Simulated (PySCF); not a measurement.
**C8H15Al: density, localisation and related maps**

```xyz
24

C     0.5045    2.3415    0.7954
C    -0.3386    1.7323    0.1829
C    -1.1973    0.8801   -0.5973
C    -1.1088   -0.5917   -0.1209
C    -1.6113   -1.4782   -1.2610
C    -2.0021   -0.7763    1.1086
C     0.3607   -0.9346    0.2032
Al    1.7112    0.3963   -0.4848
C     3.4514    0.6699    0.4419
H     1.0558    3.0054    1.3977
H    -2.2268    1.2433   -0.5622
H    -0.8407    0.9260   -1.6333
H    -1.6584   -2.5173   -0.9417
H    -0.9323   -1.4116   -2.1097
H    -2.6068   -1.1750   -1.5833
H    -1.7136   -0.0800    1.8949
H    -1.9095   -1.7893    1.4953
H    -3.0491   -0.6016    0.8613
H     0.5243   -1.9984   -0.0092
H     0.4954   -0.8621    1.2984
H     1.5735    0.9204   -1.9445
H     4.2661    0.4549   -0.2598
H     3.6481    1.6780    0.8217
H     3.5929   -0.0123    1.2886
```

Geometry: GFN2-xTB.

Theory: PySCF 2.14.0, PBE0/pcSseg-1, SCF density, gas phase, non-relativistic.

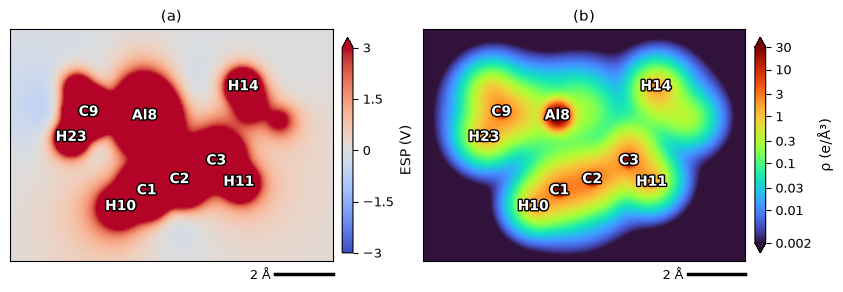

Figure 1. (a) electrostatic potential; (b) electron density on the plane of atoms C2, C3 and H11.

What do the fields say about this system?

Answer.
- Atoms in the plane: C, Al and H.
- C–C (1.21 Å): ρ at the midpoint is about 2.7 e/Å³.
- C–Al (1.99 Å): the density is about 0.67 e/Å³ at the midpoint.
- C–H (1.05 Å): ρ is about 2.1 e/Å³ halfway.
- In this plane, outside the dense part of the molecule, the potential is most negative (−0.6 V) near C9.

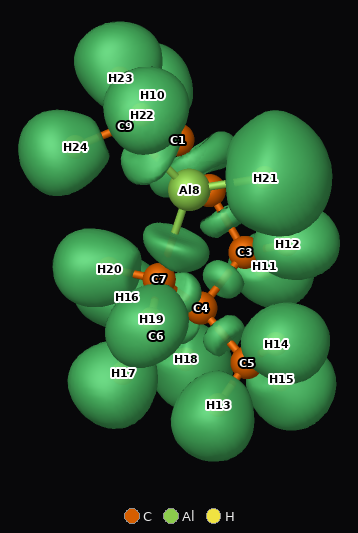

Figure 2. Isosurface of the electron localisation function at 0.8 (green), seen at an oblique angle. Core shells and regions of very low density are left out.

Where are the electrons localised?

Answer. At this value the surface marks out two regions between bonded Al–C atoms (shared pairs), six regions between bonded C–C atoms (shared pairs) and 15 regions around hydrogen nuclei. Along the contacts the grid gives the following. C–C (1.21 Å): the ELF peaks at about 0.85 between the atoms; a short, multiple covalent bond. C–Al (1.99 Å): the ELF peaks at about 0.95 between the atoms; a shared but strongly polarised pair.

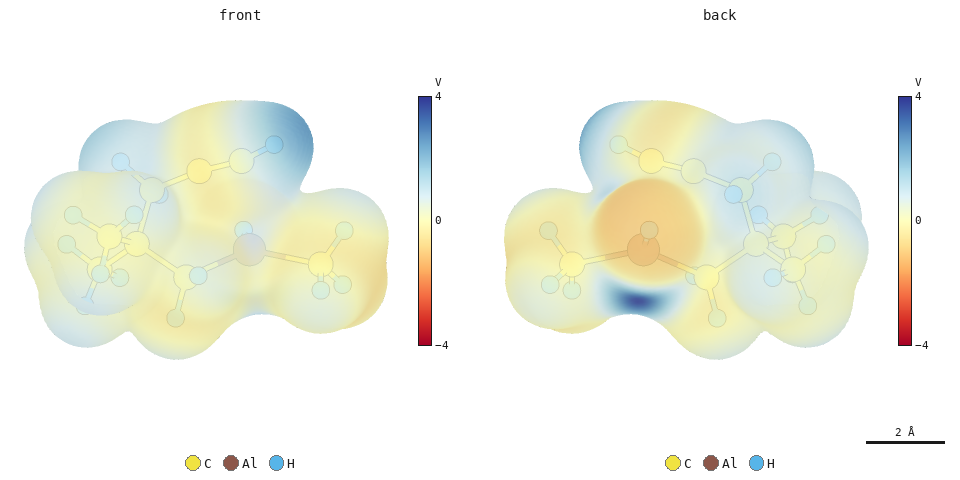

Figure 3. The electrostatic potential painted on the density surface at 0.004 e/bohr³, seen from the front and from behind; red is negative and blue positive.

Describe the electrostatic potential map.

Answer. The most negative region (about −1.0 V, or −23 kcal/mol for a unit charge) lies over H21, the most positive (about +3.0 V, or +69 kcal/mol for a unit charge) over Al8.

The PBE0/pcSseg-1 NMR shielding run behind this (24 atoms in its input) took 2 min of wall time on one thread of Arm Neoverse N1, with a peak memory of 1.1 GiB. The host was shared with other jobs, which can slow a run.
